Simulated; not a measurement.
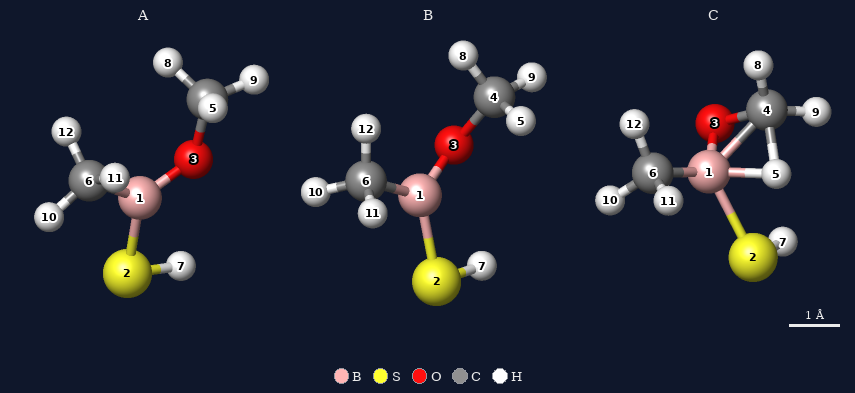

3 geometries from one relaxation of C2H7BOS (started from a transition state, displaced along its imaginary mode), in shuffled order. Style: ball-and-stick. Shown at a tilt.

Method: RKS PBE0-D4/def2-TZVP. Set-up: force threshold 0.005 eV/Å; at most 200 steps.

Question: Order the frames from highest to lowest energy.

Answer: C, B, A. They are steps 0, 8, 31, at +2.463 eV, +0.422 eV relative to the last. H5 moves most after the best rigid fit: 1.62 Å. Largest moves by element: H 1.62 Å, S 1.45 Å, O 1.34 Å, B 0.55 Å, C 0.46 Å. Near-neighbour distances that change, for instance: S2–H5 1.838 → 4.443 Å, B1–H5 1.397 → 2.731 Å, B1–C4 1.696 → 2.417 Å, C4–H5 1.380 → 1.094 Å. Bonds break, among them: B1–H5 (1.40 → 2.73 Å). Bond angles that change, for instance: B1–O3–C4 73.7° → 121.6°, H5–C4–H9 89.2° → 108.9°, H5–C4–H8 125.5° → 108.8°. Among other motions, groups turn about B1–O3 by about 100°, B1–C6 by about 85°, O3–C4 by about 40°. The energy falls by 2.463 eV in 28 accepted moves (31 points after the start). Largest force component: 1.4 eV/Å at the start, 0.0024 eV/Å at the end. The line search rejected the trial steps at points 12, 14, 27 of the run, counted from 0. The run took 56 s on 8 threads of Arm Neoverse V1, with other jobs on the host.
